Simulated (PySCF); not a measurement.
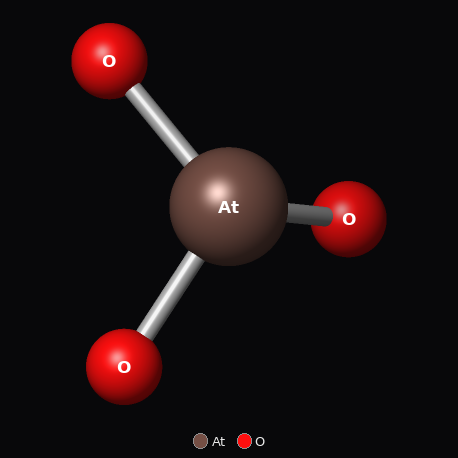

A ball-and-stick model of a molecule. Every bond is drawn as one stick, whatever its order.

State: charge −1, singlet. The computed structure is the end point of a PBE0/def2-SVPD with core potentials optimisation.

> Count the atoms of each element.

AtO3(-), 4 atoms: 1 astatine and 3 oxygen.

> Count the bonded pairs by element.

3 At–O. Sticks follow a distance rule.

> How many atoms are distinct by symmetry?

2: 1 At, 3 O.

The parts below concern this one geometry. Atoms keep their numbers from picture to picture.

### Geometry

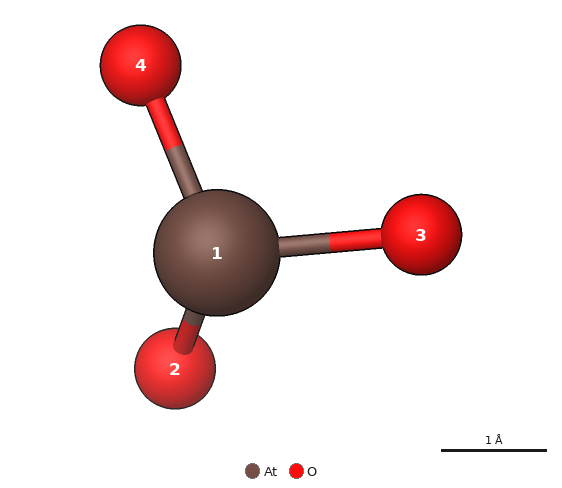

The atoms are numbered.

List the bonds and their lengths.

```tsv
bond	length (Å)
At1–O2	1.963
At1–O3	1.963
At1–O4	1.963
```

### Electronic properties

Properties computed with RKS-based PBE0, At def2-SVPD with ECP60, O def2-SVPD; scalar-relativistic core potentials; density fitting (PySCF 2.14.0).

What does the calculation give?

- HOMO energy (Kohn–Sham orbital): −2.67 eV
- mean static polarisability: 66.5 bohr³
- ideal-gas entropy at 298 K (rigid rotor, harmonic): 305.0 J/(mol K)
- harmonic zero-point energy: 16.6 kJ/mol

### Thermal motion

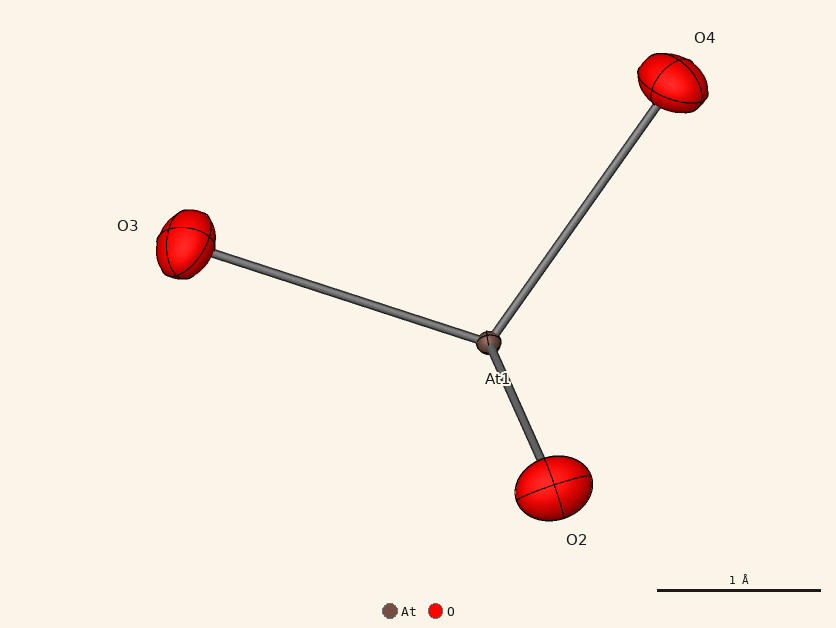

Displacement ellipsoids at the 50 % level, enlarged 3 times, from the internal vibrations of the free molecule (harmonic, no overall translation or rotation; no half-axis is drawn under 0.075 Å). Vibrations computed with RKS-based PBE0, At def2-SVPD with ECP60, O def2-SVPD; scalar-relativistic core potentials; density fitting (PySCF 2.14.0). Temperature: 0 K (zero-point motion alone).

> Which atom moves most?

O2, O3, O4, with U_eq = 0.0019 Å².

Give the displacement parameters, one line for each set of equivalent atoms.

```tsv
atom	U_eq (Å²)	rms amplitudes (Å)
At1	0.00004	0.006, 0.006, 0.007
O2, O3, O4	0.0019	0.036, 0.042, 0.052
```

### Charges

The questions are on atomic polar tensor charges. Method: RKS-based PBE0, At def2-SVPD with ECP60, O def2-SVPD; scalar-relativistic core potentials; density fitting (PySCF 2.14.0).

List the atomic polar tensor charges.

```
atom  value (e)
 At1       1.40
  O2      −0.80
  O3      −0.80
  O4      −0.80
```

The PySCF run behind this (4 atoms in its input) took 18 s (wall time) on 4 threads (processor not recorded).
